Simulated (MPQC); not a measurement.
# doublet CH2BN+: a chain of runs

Aim: the energy (doublet CH2BN+, ZAPT2/pcseg-0), then the energy (singlet CH2BN, MP2/pcseg-1), then a single-point energy (singlet CH2BN, MP2/pcseg-2) of CH2BN. 

The calculation is run with MPQC 2.3.1.

8 further runs of the same task are left out: 8 set aside as unsound or not needed. Runs told in other sessions of the task aren't counted.

## 1. Starting point

The species is CH2BN+ (5 atoms), meant as a doublet with charge +1. SMILES of the parent species: `BC#N`. The coordinates come from a PBE0-D4/def2-TZVP relaxation. That shape belongs to the parent species and isn't relaxed for this state.

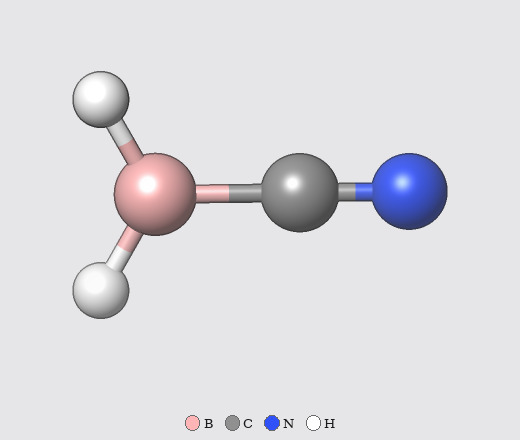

Viewed from a chosen angle; boron pink, carbon grey, nitrogen blue, hydrogen white.

## 2. A single-point energy at ZAPT2/pcseg-0 (run 1)

File mol.in:

```
% emacs should use -*- KeyVal -*- mode
molecule<Molecule>: (
   symmetry = c1
   unit = angstrom
   { atoms geometry } = {
      B  [ -0.219200 0.441300 -0.341900 ]
      C  [ 0.352700 -0.696700 0.490700 ]
      N  [ 0.786500 -1.559600 1.122200 ]
      H  [ -0.744300 0.187400 -1.377600 ]
      H  [ -0.125900 1.554000 0.065300 ]
   }
)
basis<GaussianBasisSet>: (
   name = "pcseg-0"
   molecule = $:molecule
   basisdir = "."
   puream = yes
)
mpqc: (
   checkpoint = no
   savestate = no
   restart = no
   do_energy = yes
   do_gradient = no
   optimize = no
   mole<MBPT2>: (
      molecule = $:molecule
      basis = $:basis
      memory = 1000000000
      method = zapt
      nfzc = 3
      reference<HSOSHF>: (
         molecule = $:molecule
         basis = $:basis
         total_charge = 1
         multiplicity = 2
         memory = 1000000000
         print_evals = yes
         maxiter = 70
         value_accuracy = 1e-08
         guess_wavefunction<ExtendedHuckelWfn>: (
            molecule = $:molecule
            total_charge = 1
            multiplicity = 2
            basis<GaussianBasisSet>: (
               name = "STO-3G"
               molecule = $:molecule
            )
         )
      )
   )
)
```

The basis set pcseg-0 is read from a file made from the Basis Set Exchange's data (not shown).

Run with:

```console
$ mpqc -o mol.out mol.in
```

The program printed:

```text
MPQC: Massively Parallel Quantum Chemistry
                                   Version 2.3.1

  Using IntegralV3 by default for molecular integrals evaluation

  HSOSSCF::init: total charge = 1

  docc = [ 9 ]
  socc = [ 1 ]

  Molecular formula CH2BN

  The following keywords in "mol.in" were ignored:
    mpqc:mole:reference:guess_wavefunction:multiplicity

  MPQC options:
    matrixkit     = <ReplSCMatrixKit>
    restart       = no
    checkpoint    = no
    savestate     = no
    do_energy     = yes
    do_gradient   = no
    optimize      = no
    write_pdb     = no
    print_mole    = yes
    print_timings = yes

[... 16 lines left out ...]
  nuclear repulsion energy =   46.2072356963
[... 20 lines left out ...]
  iter     6 energy = -117.3208804775 delta = 9.76447e-03
[... 6 lines left out ...]
  iter    62 energy = -117.3352389416 delta = 1.13042e-02
[... 5 lines left out ...]
  iter    68 energy = -117.3350748452 delta = 1.13951e-02
[... 21 lines left out ...]
  iter     2 energy = -117.3429688497 delta = 7.32073e-03
[... 5 lines left out ...]
  iter     8 energy = -117.3349205168 delta = 1.17873e-02
[... 6 lines left out ...]
  iter    64 energy = -117.3464141852 delta = 5.18548e-03
[... 5 lines left out ...]
  iter    70 energy = -117.3454244854 delta = 6.77375e-03
[... 1 line left out ...]
  A
        1  -16.02348    2.00000
        2  -11.69195    2.00000
        3   -7.91846    2.00000
[... 27 lines of this table left out ...]
       31    1.50336    0.00000

  HOMO is    10   A =  -0.687041
  LUMO is    11   A =  -0.242471

  total scf energy = -117.3454244854
ERROR: SC EXCEPTION RAISED:
terminate called after throwing an instance of 'sc::ToleranceExceeded'
```

It took 3.6 s on 1 thread of Arm Neoverse V1, shared host.

No converged result was reached.

## 3. Singlet neutral CH2BN: a single-point energy at MP2/pcseg-1 (run 2)

Changes to mol.in since step 2:

```diff
@@ -13,3 +13,3 @@
 basis<GaussianBasisSet>: (
-   name = "pcseg-0"
+   name = "pcseg-1"
    molecule = $:molecule
@@ -29,9 +29,8 @@
       memory = 1000000000
-      method = zapt
+      method = mp
       nfzc = 3
-      reference<HSOSHF>: (
+      reference<CLHF>: (
          molecule = $:molecule
          basis = $:basis
-         total_charge = 1
-         multiplicity = 2
+         total_charge = 0
          memory = 1000000000
@@ -42,4 +41,4 @@
             molecule = $:molecule
-            total_charge = 1
-            multiplicity = 2
+            total_charge = 0
+            multiplicity = 1
             basis<GaussianBasisSet>: (
```

The basis set pcseg-1 is read from a file made from the Basis Set Exchange's data (not shown).

Run with:

```console
$ mpqc -o mol.out mol.in
```

The program printed:

```text
MPQC: Massively Parallel Quantum Chemistry
[...]
  CLSCF::init: total charge = 0
[...]
  nbasis = 52
[...]
  iter     1 energy = -100.5840861749 delta = 1.17323e-01
[...]
  LUMO is    11   A =   0.013490
  total scf energy = -118.1125145705
[...]
  MP2 correlation energy [au]:         -0.356092017639
  MP2 energy [au]:                   -118.468606588133
Value of the MolecularEnergy: -118.4686065881
[...]
        symmetry = c1
[...]
```

It took 3.6 s on 1 thread of Arm Neoverse V1, shared host.

## 4. Singlet neutral CH2BN: the energy at MP2/pcseg-2 (run 3)

Changes to mol.in since step 3:

```diff
@@ -13,3 +13,3 @@
 basis<GaussianBasisSet>: (
-   name = "pcseg-1"
+   name = "pcseg-2"
    molecule = $:molecule
```

The basis set pcseg-2 is read from a file made from the Basis Set Exchange's data (not shown).

Run with:

```console
$ mpqc -o mol.out mol.in
```

The program printed:

```text
MPQC: Massively Parallel Quantum Chemistry
[...]
  CLSCF::init: total charge = 0
[...]
  nbasis = 118
[...]
  iter     1 energy = -100.6845454601 delta = 4.73568e-02
[...]
  LUMO is    11   A =   0.010328
  total scf energy = -118.1797001202
[...]
  MP2 correlation energy [au]:         -0.426122658578
  MP2 energy [au]:                   -118.605822778801
Value of the MolecularEnergy: -118.6058227788
[...]
        symmetry = c1
[...]
```

Run time: 49 s. Hardware: 1 thread of Arm Neoverse V1, shared host; peak memory 0.49 GiB.

## 5. What came out

| quantity | value |
| --- | --- |
| singlet neutral CH2BN, run 2: total energy | -118.46861 Eh |
| singlet neutral CH2BN, run 2: HOMO energy (Hartree–Fock orbitals) | -12.95 eV |
| singlet neutral CH2BN, run 2: LUMO energy (Hartree–Fock orbitals) | 0.37 eV |
| singlet neutral CH2BN, run 2: HOMO–LUMO gap (Hartree–Fock orbitals) | 13.32 eV |
| singlet neutral CH2BN, run 2: correlation energy (3 core orbitals frozen) | -356.1 mEh |
| singlet neutral CH2BN, run 3: total energy | -118.60582 Eh |
| singlet neutral CH2BN, run 3: HOMO energy (Hartree–Fock orbitals) | -12.92 eV |
| singlet neutral CH2BN, run 3: LUMO energy (Hartree–Fock orbitals) | 0.28 eV |
| singlet neutral CH2BN, run 3: HOMO–LUMO gap (Hartree–Fock orbitals) | 13.20 eV |
| singlet neutral CH2BN, run 3: correlation energy (3 core orbitals frozen) | -426.1 mEh |
| run 1, ZAPT2/pcseg-0 | no result (not converged) |

In words: 1 of the 3 runs did not end normally.
